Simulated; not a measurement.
```yaml
atoms:
  - { symbol: F, position_ang: [-0.2088, 0.2620, -1.9776] }
  - { symbol: C, position_ang: [-0.3451, 0.6600, -0.5199] }
  - { symbol: C, position_ang: [0.5175, -0.0086, 0.4029] }
  - { symbol: C, position_ang: [0.1710, -1.2144, 0.9986] }
  - { symbol: N, position_ang: [-0.1201, -2.2146, 1.5325] }
  - { symbol: H, position_ang: [-1.4056, 0.4652, -0.3457] }
  - { symbol: H, position_ang: [-0.1567, 1.7345, -0.5964] }
  - { symbol: H, position_ang: [1.5477, 0.3156, 0.5057] }
```

Geometry: PBE0-D4/def2-TZVPD.

These are results of an electronic-structure code, RKS PBE0-D4/def2-TZVPPD, not measurements.

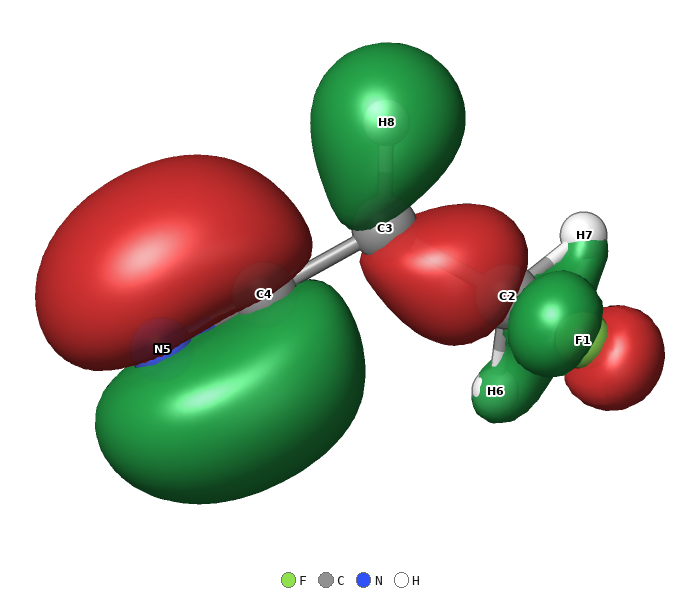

F···C3H3N (SMILES [F-].C=CC#N) (charge −1). The HOMO−1 at ±0.08 Å⁻³ᐟ² (green and red are the two phases), seen across its widest extent.

Question: Describe this orbital and give its energy.

Answer: By Hirshfeld shares it lies mainly on N5 (about 50 %), C4 (about 30 %) and C3 (about 5 %); π-bonding across N5–C4. Its energy is −3.71 eV.

Cost: the PBE0-D4/def2-TZVPPD run behind this (8 atoms in its input) took 2.2 s (wall time) on 4 threads of Arm Neoverse V1. Launch command: `dft run in.yaml --threads 4 --pin off --events-out ev --progress --plain --max-ram 9574MiB`. The host was shared, so the time is rough. The program was a development build.
